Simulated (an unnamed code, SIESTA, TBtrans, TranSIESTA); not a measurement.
# Green-function transport: two Au(111) faces with their outer planes 3.9 Å apart, part 3 of 5

A study of how the conductance of two Au(111) faces with their outer planes 3.9 Å apart changes with the level of theory. The current runs along the third cell vector; the first and last atoms are layers of the leads.

SIESTA 5.4.2, TranSIESTA 5.4.2, TBtrans 5.4.2 and the unnamed code; PBE, numerical atomic orbitals (DZP), PseudoDojo norm-conserving files converted to PSML; other levels are named step by step (the session's first sound run).

So far, transmission at the Fermi level: step 4 (transmission at zero bias, case PBE, DZP) 0.251. Also open channels of the lead: step 4 0.805.

## Step 5: The same cell by plane waves

This step: PBE, plane waves with PAW; transmission by layers (unnamed code).

Plane waves have no basis tied to the atoms, so this run checks the orbital bases from outside. It uses PAW potentials and a periodic cell whose end atoms stand for the leads. Level: PBE, plane waves with PAW; transmission by layers.

The input, input.yaml:

```yaml
crystal:
  lattice:
    - [2.9486352775, 0.0, 0.0]
    - [1.4743176388, 2.5535930569, 0.0]
    - [0.0, 0.0, 30.3830568477]
  atoms:
    - { symbol: Au, position: [0.0, 0.0, 0.0396199539] }
    - { symbol: Au, position: [0.333333333, 0.333333333, 0.1188598617] }
    - { symbol: Au, position: [0.666666667, 0.666666667, 0.1980997694] }
    - { symbol: Au, position: [0.0, 0.0, 0.2773396772] }
    - { symbol: Au, position: [0.333333333, 0.333333333, 0.356579585] }
    - { symbol: Au, position: [0.666666667, 0.666666667, 0.4358194928] }
    - { symbol: Au, position: [0.0, 0.0, 0.5641805072] }
    - { symbol: Au, position: [0.333333333, 0.333333333, 0.643420415] }
    - { symbol: Au, position: [0.666666667, 0.666666667, 0.7226603228] }
    - { symbol: Au, position: [0.0, 0.0, 0.8019002306] }
    - { symbol: Au, position: [0.333333333, 0.333333333, 0.8811401383] }
    - { symbol: Au, position: [0.666666667, 0.666666667, 0.9603800461] }
kpoints:
  mp_grid: { grid: [10, 10, 1] }
hamiltonian:
  xc: pbe
scf:
  occupations: { method: fermi_dirac, width: 0.05 }
output:
  transmission: { leads: [[0, 3]], e_range: [-1.0, 1.0], de: 0.04, kmesh: [18, 18] }
  write_potential: true
  write_density: true
  volumetric_format: npy
```

On the command line:

```sh
$ dft run input.yaml --threads 4 --pin off --max-ram 8192MiB --backend cpu --events-out ev --progress --plain --runs-dir out
```

Numbers of over 12 decimals in the logs are rounded to 6 here.

The log of the run:

```text
Engine: dft, aarch64-unknown-linux-gnu
Pseudopotentials: kind: paw
Pseudopotential: Au, paw, valence charge 19, recommended cutoff 420 eV (normal), Au.paw
Functional definition: PBE
  parameter kappa = 0.804
  parameter beta = 0.066725
  exchange = pbe_x(kappa = kappa, mu = beta*pi^2/3)
  correlation = pbe_c(beta = beta)
Crystal: 12 atoms, lattice volume = 228.773 Å³
Basis set: ecut = 420 eV, 4397 PW (Γ)
Bands: 137, of which v1, the nominal top of the filled ones, is band 114 counted from 1 (113 counted from 0)
Symmetry: 12 space group operations
Space group: P-3m1 (ITA 164), of the structure as read, at distance tolerance 6.1e-5 Å
k-points: 14 of 100
Non-local potential: Au, projectors of the file, l = 0: 3, l = 1: 2, l = 2: 2, l = 3: 1
PAW form: soft (Blöchl's): semilocal exchange-correlation on the pseudo side does not see the compensation charge
PAW one-centre angular grid: Au, 590 points (default); XC on 64 Gauss nodes
Initial density: superposition of atomic densities (neutral atoms: chi_scale 0, normalization atom), corrected by the library's trained network
Initial wavefunctions: pseudopotential atomic-orbital guess
Functional: x = pbe(κ = 0.804, μ = 0.219515), c = pbe(β = 0.066725)
SCF iter   1: F=—  HF=-157791.296792 eV  |F-HF|=—  |Δ(HF+E_count)|=         —  Δρ=3.59e-3  dr2=2.37e0  ethr=1.77e-3  ⟨swp⟩=5.0  Hψ=5885  notcnv=0  defer=144
preconditioner: auto → LDOS  [metal: Δε(μ)=0.050 eV  Ē_g=10.030 eV  σ=0.050 eV  W_gap=0.24  n_scr=92 (ndim 8)  ℏωp=28.2 eV  f_vac=0.035  D(μ)=4.81/eV (n_scr^D=18)  β→1.0]
SCF iter   2: F=—  HF=-157791.277249 eV  |F-HF|=—  |Δ(HF+E_count)|=   1.95e-2  Δρ=1.96e-3  dr2=3.54e-2  ethr=1.04e-3  ⟨swp⟩=1.1  Hψ=2213  notcnv=0  defer=167
SCF iter   3: F=—  HF=-157791.273467 eV  |F-HF|=—  |Δ(HF+E_count)|=   3.78e-3  Δρ=9.19e-4  dr2=6.65e-3  ethr=1.55e-5  ⟨swp⟩=2.0  Hψ=2828  notcnv=0  defer=182
SCF iter   4: F=—  HF=-157791.272275 eV  |F-HF|=—  |Δ(HF+E_count)|=   1.19e-3  Δρ=1.94e-4  dr2=2.87e-4  ethr=2.92e-6  ⟨swp⟩=2.0  Hψ=2677  notcnv=0  defer=182
SCF iter   5: F=—  HF=-157791.272246 eV  |F-HF|=—  |Δ(HF+E_count)|=   2.94e-5  Δρ=7.29e-5  dr2=4.38e-5  ethr=1.26e-7  ⟨swp⟩=2.0  Hψ=2594  notcnv=0  defer=182
SCF iter   6: F=—  HF=-157791.272678 eV  |F-HF|=—  |Δ(HF+E_count)|=   4.32e-4  Δρ=2.37e-5  dr2=5.88e-6  ethr=1.92e-8  ⟨swp⟩=2.0  Hψ=2655  notcnv=0  defer=177
SCF iter   7: F=—  HF=-157791.272677 eV  |F-HF|=—  |Δ(HF+E_count)|=   6.60e-7  Δρ=6.23e-6  dr2=3.98e-7  ethr=2.58e-9  ⟨swp⟩=2.0  Hψ=2536  notcnv=0  defer=177
SCF iter   8: F=-157791.272677 eV  HF=-157791.272677 eV  |F-HF|=1.53e-8  |Δ(HF+E_count)|=   1.24e-8  Δρ=1.90e-6  dr2=1.96e-8  ethr=4.39e-11  ⟨swp⟩=9.4  Hψ=7040  notcnv=0
SCF 1 converged in 8 iterations: F = -157791.272677 eV  dr2 = 1.96e-8
  greatest PAW one-centre occupation: 1.000 electrons in one spin orbital (limit 2), on the Au atom at site 9 (counted from 0), in its partial waves of l = 0
transmission: 185 of 1850 steps passed
transmission: 370 of 1850 steps passed
[...]
transmission: 1850 of 1850 steps passed
SCF converged after 8 iterations
Free energy (F): -157791.272677 eV
Harris-Foulkes:  -157791.272677 eV  (|F-HF|=1.53e-8)
Internal energy: -157791.234496 eV  (E = F + TS)
E sigma→0 (E₀):  -157791.253586 eV
Entropy (-TS):   -0.038181 eV (-3.182 meV/atom)
Fermi energy:    17.771198 eV
--- Per-component energies (eV) ---
  E_band       = -3059.826691
  E_kinetic    = 7246.080482
  E_local      = -29974.568724  (includes V_loc(G=0)·N_el)
  E_nonlocal   = 893.465679
  E_hartree    = 13204.464594
  E_xc         = -2729.036006
  E_vxc        = -3292.974026  (∫ρ·V_xc dr)
  E_paw        = -116481.769490  (= ΣΔE_a)
  E_vpaw       = -4340.769028  (= ΣTr[D̂ρ^β])
  E_aug_tail   = 0.016569  (compensation charges beyond the density's cutoff)
  E_ewald      = -29949.887601
  E_smearing   = -0.038181  (= −TS)
  E_closure    = 0.000000  (closes the sum)
  Σ components = -157791.272677   (vs F -157791.272677, Δ=0.00e0)
--- Band table (eV; the first three rows and the last of 14) ---
  k-point 0: bands = [... 110 lower, 15.5027, 15.6083, 15.6715, 15.6715, 15.7857, 15.7857, 15.8450, 15.8450, ... 19 higher]
  k-point 1: bands = [... 110 lower, 15.4716, 15.5197, 15.6619, 15.6790, 15.8058, 15.8607, 16.0377, 16.7645, ... 19 higher]
  k-point 2: bands = [... 110 lower, 15.5357, 15.7114, 15.8357, 15.9035, 15.9330, 16.3152, 16.8852, 17.7771, ... 19 higher]
  k-point 13: bands = [... 110 lower, 19.3747, 19.7503, 20.0554, 20.6206, 20.7748, 20.7904, 20.8409, 20.9908, ... 19 higher]
--- Transmission ---
  basis      : 61 plane waves across, 50 finite elements along
  points     : 37, standing for a mesh of 18 x 18
  energies   : 51 from -1.000000 to 1.000000 eV about the Fermi level, 0.040000 eV apart; the leads are filled to 0.000000 eV, and channels, transmission and decay are at 0.000000 eV
  crystal 0  : Au3, at the sites [0, 3], period 7.2227 Å, over 28.89 Å; its Hamiltonian steps by up to 713.6 meV: too much for a lead, lay more layers or, if its atoms are ordered, name the step of that order
    offset         : up to 0.0000 Å between an atom of the period and one for which it stands
    channels       : 8.055556e-1 a spin
    conductance    : none, the energies end too early or step too widely for 300 K: set another output.transmission.e_range or a lower de, or, where they end at an eighth of basis.ecutwfc, a higher one
    slowest decay  : 0.0665 /Å at (0.0556, 0.0000)
  junction   : crystal 0 to crystal 0, 0.70 to 23.86 Å
    transmission   : 2.347848e-1 a spin
    conductance    : none, the energies end too early or step too widely for 300 K: set another output.transmission.e_range or a lower de, or, where they end at an eighth of basis.ecutwfc, a higher one
```

Run time: 52 s. Hardware: 4 threads of Arm Neoverse V2, shared host; peak memory 0.94 GiB.

Reading the cycles: dr2 is the Hartree energy of the density residual (eV), the measure of convergence; HF is the Harris–Foulkes estimate of the energy, which meets the free energy F at convergence.

This step gave:

| Item | Value |
| --- | --- |
| free energy | -157791.2727 eV |
| transmission at the Fermi level | 0.2348 |

One spin. Table of transmission by energy, zero at the Fermi level:

| energy (eV) | transmission |
| --- | --- |
| -1.000 | 0.189 |
| -0.920 | 0.191 |
| -0.800 | 0.197 |
| -0.720 | 0.201 |
| -0.600 | 0.212 |
| -0.520 | 0.216 |
| -0.400 | 0.223 |
| -0.320 | 0.227 |
| -0.240 | 0.230 |
| -0.200 | 0.219 |
| -0.120 | 0.225 |
| 0.000 | 0.235 |
| 0.120 | 0.243 |
| 0.200 | 0.252 |
| 0.320 | 0.258 |
| 0.400 | 0.264 |
| 0.480 | 0.258 |
| 0.600 | 0.259 |
| 0.640 | 0.262 |
| 0.720 | 0.250 |
| 0.800 | 0.257 |
| 0.880 | 0.264 |
| 1.000 | 0.274 |

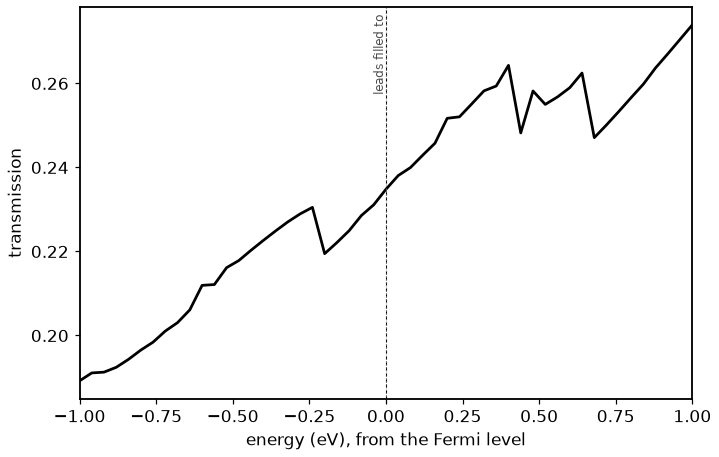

Transmission against energy.

One spin. Open channels of the lead against energy, zero at the Fermi level:

| energy (eV) | open channels of the lead |
| --- | --- |
| -1.000 | 0.670 |
| -0.800 | 0.670 |
| -0.600 | 0.676 |
| -0.400 | 0.713 |
| -0.200 | 0.806 |
| 0.000 | 0.806 |
| 0.200 | 0.806 |
| 0.400 | 0.806 |
| 0.600 | 0.861 |
| 0.800 | 0.880 |
| 1.000 | 0.880 |

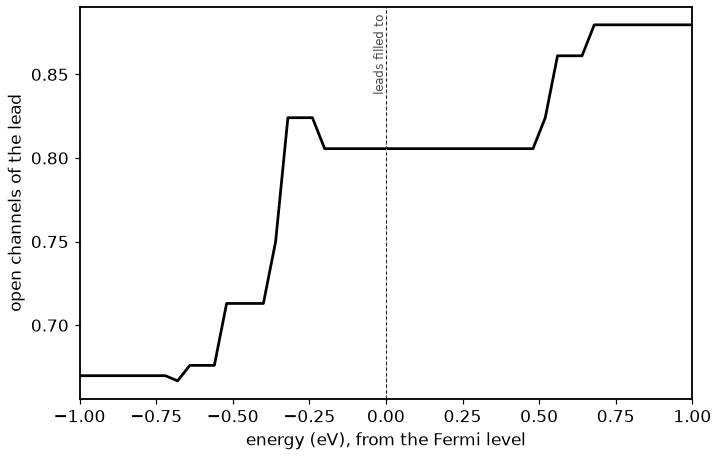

Open channels of the lead, plotted against energy.

The transmission at the Fermi level is 0.235.

The transmission at the Fermi level comes to 0.235.

## Step 6: Self-consistent junction, 0 V, case basis TZP, energy shift 0.002 Ry

This step: PBE, numerical atomic orbitals (TZP), PseudoDojo norm-conserving files converted to PSML; open system by non-equilibrium Green functions (TranSIESTA 5.4.2).

Changed here: basis TZP, energy shift 0.002 Ry. A smaller basis is cheaper as a rule and a larger one more complete; the conductance shows what that is worth. The electrode was run again at this level first.

The input, DEV.fdf:

```
SystemLabel DEV
NumberOfAtoms 12
NumberOfSpecies 1
%block ChemicalSpeciesLabel
  1 79 Au
%endblock ChemicalSpeciesLabel
LatticeConstant 1.0 Ang
%block LatticeVectors
  2.948635 0.000000 0.000000
  1.474318 2.553593 0.000000
  0.000000 0.000000 30.383057
%endblock LatticeVectors
AtomicCoordinatesFormat Ang
%block AtomicCoordinatesAndAtomicSpecies
  0.000000 0.000000 1.203775 1
  1.474318 0.851198 3.611326 1
  2.948635 1.702395 6.018877 1
  0.000000 0.000000 8.426427 1
  1.474318 0.851198 10.833978 1
  2.948635 1.702395 13.241528 1
  0.000000 0.000000 17.141528 1
  1.474318 0.851198 19.549079 1
  2.948635 1.702395 21.956630 1
  0.000000 0.000000 24.364180 1
  1.474318 0.851198 26.771731 1
  2.948635 1.702395 29.179282 1
%endblock AtomicCoordinatesAndAtomicSpecies
XC.Functional GGA
XC.Authors PBE
PAO.BasisSize TZP
PAO.EnergyShift 0.002 Ry
PAO.SplitNorm 0.15
Mesh.Cutoff 300 Ry
ElectronicTemperature 300 K
Spin non-polarized
MaxSCFIterations 200
SCF.MustConverge true
SCF.DM.Tolerance 0.002
SCF.H.Tolerance 0.03 eV
TS.SCF.DM.Tolerance 0.0001
TS.SCF.H.Tolerance 2.205e-04 Ry
SCF.Mixer.Method Pulay
SCF.Mixer.Weight 0.05
SCF.Mixer.History 10
WriteMullikenPop 1
%block kgrid.MonkhorstPack
  10 0 0 0.0
  0 10 0 0.0
  0 0 2 0.0
%endblock kgrid.MonkhorstPack
%block TS.Elecs
  Left
  Right
%endblock TS.Elecs
%block TS.Elec.Left
  HS ELEC.TSHS
  DM-init bulk
  chemical-potential Left
  semi-inf-direction -A3
  electrode-position 1
  bulk true
  Eta 0.0001 eV
  Out-of-core true
  tbt.Out-of-core false
%endblock TS.Elec.Left
%block TS.Elec.Right
  HS ELEC.TSHS
  DM-init bulk
  chemical-potential Right
  semi-inf-direction +A3
  electrode-position end -1
  bulk true
  Eta 0.0001 eV
  Out-of-core true
  tbt.Out-of-core false
%endblock TS.Elec.Right
%block TS.ChemPots
  Left
  Right
%endblock TS.ChemPots
%block TS.ChemPot.Left
  mu V/2
  contour.eq
    begin
      C-Left
      T-Left
    end
%endblock TS.ChemPot.Left
%block TS.Contour.C-Left
  part circle
  from -130.0 eV + V/2 to -10 kT + V/2
  points 40
  method g-legendre
%endblock TS.Contour.C-Left
%block TS.Contour.T-Left
  part tail
  from prev to inf
  points 10
  method g-fermi
%endblock TS.Contour.T-Left
%block TS.ChemPot.Right
  mu -V/2
  contour.eq
    begin
      C-Right
      T-Right
    end
%endblock TS.ChemPot.Right
%block TS.Contour.C-Right
  part circle
  from -130.0 eV - V/2 to -10 kT - V/2
  points 40
  method g-legendre
%endblock TS.Contour.C-Right
%block TS.Contour.T-Right
  part tail
  from prev to inf
  points 10
  method g-fermi
%endblock TS.Contour.T-Right
TS.Elecs.Neglect.Principal true
TS.Contours.Eq.Pole 2.5 eV
%block TS.Contours.nEq
  neq
%endblock TS.Contours.nEq
%block TS.Contour.nEq.neq
  part line
  from -|V|/2 - 5 kT to |V|/2 + 5 kT
  delta 0.02 eV
  method mid-rule
%endblock TS.Contour.nEq.neq
Diag.ParallelOverK true
SaveElectrostaticPotential true
DM.UseSaveDM true
SolutionMethod transiesta
TS.Voltage 0 eV
TS.SCF.dQ.Converge false
TS.Contours.nEq.Eta 0.005 eV
```

On the command line:

```sh
$ OMP_NUM_THREADS=1 mpirun -n 4 siesta DEV.fdf > long.scf0.out
```

The log of the run:

```text
[...]
initatomlists: Number of atoms, orbitals, and projectors:     12   300   300
siesta: k-grid: Number of k-points = 116
ts: Voltage                                         =    0.0000 Volts
Attempting to read DM, EDM from TSDE file... Failed...
Attempting to read DM from file... Failed...
InitMesh: MESH = 30 x 30 x 320 = 288000
[...]
iscf     Eharris(eV)        E_KS(eV)     FreeEng(eV)     dDmax    Ef(eV) dHmax(eV)
[...]
ts-scf:   15   -55725.864404   -55725.858720   -55725.858720  0.000525 -3.824816  0.003154
[...]
ts-scf:   17   -55725.856094   -55725.858001   -55725.858001  0.000193 -3.824816  0.000822
ts-q:   113.887    56.901     0.106    56.901     0.106 -0.342E-03
ts-scf:   18   -55725.855011   -55725.856500   -55725.856500  0.000059 -3.824816  0.000224
[...]
SCF Convergence by DM+H criterion
max |DM_out - DM_in|         :     0.0000591447
max |H_out - H_in|      (eV) :     0.0002239658
     Q(TS) - Q(dev)          :    -0.0003424453
SCF cycle converged after 18 iterations
Total charge                  [Q]  :    227.99966
Excess charge                [dQ]  : -3.42445E-04
siesta:         Total =  -48387.343567
siesta:         Fermi =      -3.824816
Job completed
```

The potential energy less E_F, planar mean oscillates, so the rows of the table below give means over windows of 2.42 Å about each position, cut where the curve ends. Its maxima inside the range that stand out by 2 % of the span (Å: eV): 2.4: 1.03, 4.8: 1.04, 7.2: 1.05, 9.6: 1.05, 12.1: 1.05, 15.2: 5.02, 18.3: 1.05, 20.8: 1.05, 23.2: 1.05, 25.5: 1.04, 27.9: 0.982. Its minima: 1.2: -30.1, 3.6: -30.2, 6.0: -30.1, 8.5: -30.1, 10.8: -30.3, 13.2: -30.0, 17.2: -30.0, 19.6: -30.3, 22.0: -29.8, 24.4: -30.1, 26.8: -30.2, 29.1: -30.1.

Electrostatic, planar mean. Table of potential energy less E_F, planar mean by z; means over each step:

| z (Å) | potential energy less E_F, planar mean (eV) |
| --- | --- |
| 1.21 | -11.8 |
| 3.63 | -11.7 |
| 6.05 | -11.8 |
| 8.47 | -11.7 |
| 10.89 | -11.8 |
| 13.31 | -11.4 |
| 15.73 | -0.572 |
| 18.15 | -11.9 |
| 20.57 | -11.9 |
| 22.99 | -11.9 |
| 25.41 | -11.9 |
| 27.83 | -11.9 |
| 30.25 | -14.7 |

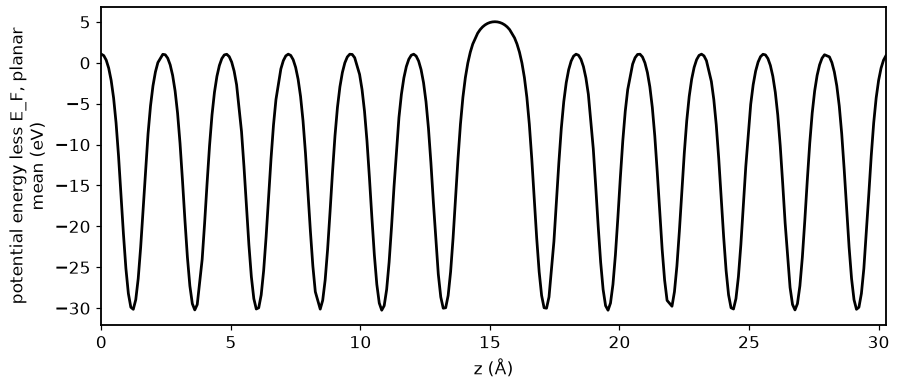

Potential energy less E_F, planar mean against z.

The open region is not held to a fixed charge; it ends 3.4e-4 electron under neutrality, which is small.

## Step 7: T(E) at 0 V, case basis TZP, energy shift 0.002 Ry

This step: PBE, numerical atomic orbitals (TZP), PseudoDojo norm-conserving files converted to PSML; open system by non-equilibrium Green functions (TBtrans 5.4.2).

The input, TBT.fdf:

```
TS.Voltage 0 eV
%block TBT.k
  18 0 0 0.0
  0 18 0 0.0
  0 0 1 0.0
%endblock TBT.k
%block TBT.Contour.line
  from -1.02 eV to 1.02 eV
  delta 0.04 eV
  method mid-rule
%endblock TBT.Contour.line
TBT.T.Bulk true
TBT.DOS.Gf true
TBT.T.Eig 0
TBT.Elecs.Eta 0.0001 eV
%include DEV.fdf
```

On the command line:

```sh
$ OMP_NUM_THREADS=1 mpirun -n 4 tbtrans TBT.fdf > long.tbt0.out
```

The log of the run:

```text
[set-up: chosen lines alone; mixer, timer, moment and ruler lines and repeats of a warning are left out throughout]
                           *  WELCOME TO TBtrans  *
reinit: Reading from file TBT.fdf
reinit: System Label: DEV
tbt: Number of transport k-points = 164
tbt: Electronic temperature (reference)             =  300.0000 K
tbt: No applied bias
tbt:           >> Electrodes <<
tbt: >> Left
tbt:   Chemical shift                               =    0.000000 eV
tbt:   Electronic temperature                       =  300.000000 K
[...]
tbt:   Chemical shift                               =    0.000000 eV
tbt:   Electronic temperature                       =  300.000000 K
tbt:   Electrode self-energy imaginary Eta          =  0.1000E-03 eV
ts:              >> TBtrans contour <<
 Left principal cell is perfect!
 Right principal cell is perfect!
Region (6): [A]-device
  [ 4 -- 9 ]
  [ 1 -- 3 ]
  [ 4 -- 6 ]
  [ 10 -- 12 ]
  [ 7 -- 9 ]
Region (4): [TRI] device region
tbt: Estimated file size of DEV.TBT.nc: 9.677 MB
[...]
Currents (ensure entire Fermi function window):
Left -> Right, V [V] / I [A]:  0.00000     V /  0.00000     A
Left -> Right, V [V] / P [W]:  0.00000     V /  0.00000     W
```

One spin. The transmission by energy, zero at the Fermi level:

| energy (eV) | transmission |
| --- | --- |
| -1.000 | 0.184 |
| -0.880 | 0.188 |
| -0.760 | 0.194 |
| -0.640 | 0.202 |
| -0.520 | 0.209 |
| -0.400 | 0.216 |
| -0.280 | 0.224 |
| -0.160 | 0.231 |
| -0.040 | 0.226 |
| 0.000 | 0.229 |
| 0.040 | 0.232 |
| 0.160 | 0.240 |
| 0.280 | 0.250 |
| 0.400 | 0.259 |
| 0.480 | 0.264 |
| 0.520 | 0.249 |
| 0.640 | 0.258 |
| 0.720 | 0.263 |
| 0.760 | 0.249 |
| 0.880 | 0.259 |
| 1.000 | 0.269 |

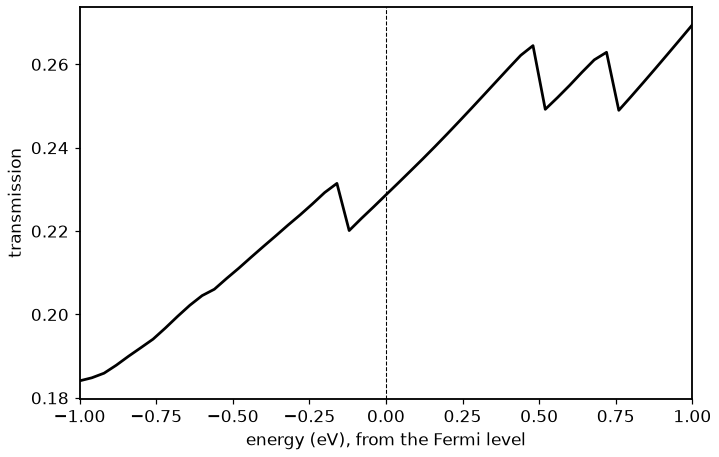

Transmission against energy.

The conductance is 0.229 G0, 9.0 % under that of the case PBE, DZP. The thermopower is negative, since T(E) rises through the Fermi level. Per area that is a resistance of 0.00425 Ω µm², or 3.04 fΩ m² once the contact resistance of the lead's 0.8054 channels (thermal mean) is taken off.

## Step 8: The junction at zero bias, case energy shift 0.02 Ry

This step: PBE, numerical atomic orbitals (DZP), PseudoDojo norm-conserving files converted to PSML; open system by non-equilibrium Green functions (TranSIESTA 5.4.2).

Changed here: energy shift 0.02 Ry. The energy shift sets how far the orbitals reach: a smaller one gives longer tails, which matter for tunnelling. The electrode was run again at this level first.

Edit DEV.fdf of step 6 so:

```diff
@@ -29,4 +29,4 @@
 XC.Authors PBE
-PAO.BasisSize TZP
-PAO.EnergyShift 0.002 Ry
+PAO.BasisSize DZP
+PAO.EnergyShift 0.02 Ry
 PAO.SplitNorm 0.15
```

On the command line:

```sh
$ OMP_NUM_THREADS=1 mpirun -n 4 siesta DEV.fdf > short.scf0.out
```

The log of the run:

```text
[...]
initatomlists: Number of atoms, orbitals, and projectors:     12   228   300
siesta: k-grid: Number of k-points = 116
ts: Voltage                                         =    0.0000 Volts
Attempting to read DM, EDM from TSDE file... Failed...
Attempting to read DM from file... Failed...
InitMesh: MESH = 30 x 30 x 320 = 288000
[...]
iscf     Eharris(eV)        E_KS(eV)     FreeEng(eV)     dDmax    Ef(eV) dHmax(eV)
[...]
ts-scf:    8   -55706.073833   -55706.092796   -55706.092796  0.001418 -2.188932  0.049850
[...]
mix: Pulay -- inversion failed, > SVD [rank/size] 7 / 9
ts-q:   113.474    56.477     0.525    56.477     0.525  0.188E-03
ts-scf:   11   -55706.092258   -55706.091270   -55706.091270  0.000072 -2.188932  0.002551
[...]
SCF Convergence by DM+H criterion
max |DM_out - DM_in|         :     0.0000716718
max |H_out - H_in|      (eV) :     0.0025507565
     Q(TS) - Q(dev)          :     0.0001880184
SCF cycle converged after 11 iterations
Total charge                  [Q]  :    228.00019
Excess charge                [dQ]  :  1.88018E-04
siesta:         Total =  -48362.666053
siesta:         Fermi =      -2.188932
Job completed
```

The potential energy less E_F, planar mean oscillates, so the rows of the table below give means over windows of 2.42 Å about each position, cut where the curve ends. Its maxima inside the range that stand out by 2 % of the span (Å: eV): 2.4: 0.720, 4.8: 0.729, 7.2: 0.759, 9.6: 0.740, 12.1: 0.766, 15.2: 3.73, 18.3: 0.765, 20.8: 0.739, 23.2: 0.758, 25.5: 0.729, 27.9: 0.669. Its minima: 1.2: -30.3, 3.6: -30.4, 6.0: -30.2, 8.5: -30.3, 10.8: -30.4, 13.2: -30.1, 17.2: -30.1, 19.6: -30.4, 22.0: -29.9, 24.4: -30.2, 26.8: -30.4, 29.1: -30.3.

Electrostatic, planar mean. Table of potential energy less E_F, planar mean by z; means over each step:

| z (Å) | potential energy less E_F, planar mean (eV) |
| --- | --- |
| 1.21 | -12.0 |
| 3.63 | -11.9 |
| 6.05 | -12.0 |
| 8.47 | -11.9 |
| 10.89 | -12.0 |
| 13.31 | -11.6 |
| 15.73 | -1.39 |
| 18.15 | -12.0 |
| 20.57 | -12.1 |
| 22.99 | -12.1 |
| 25.41 | -12.1 |
| 27.83 | -12.1 |
| 30.25 | -14.9 |

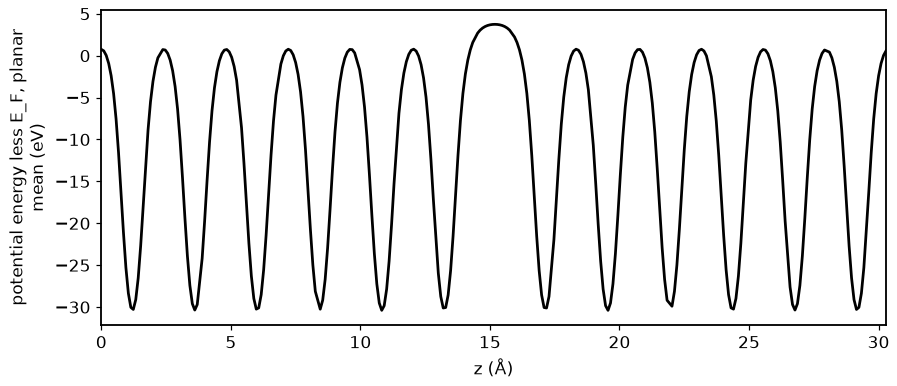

Potential energy less E_F, planar mean, plotted against z.

The open region is not held to a fixed charge; it ends 1.9e-4 electron over neutrality, which is small.

(Part 3 of 5 ends here.)

[Logs are printed without paths, hosts, clocks, repeated set-up lines and the standing remarks that a program may print on its own settings, such as how far it seeks lower states.]

[Hosts, paths, dates, database ids (printed as entryN), source tags and the programs' standing remarks are cut or masked in the printed files.]

[The hand estimate by Mott's formula is printed only where it lies within 25 % of the full integral.]
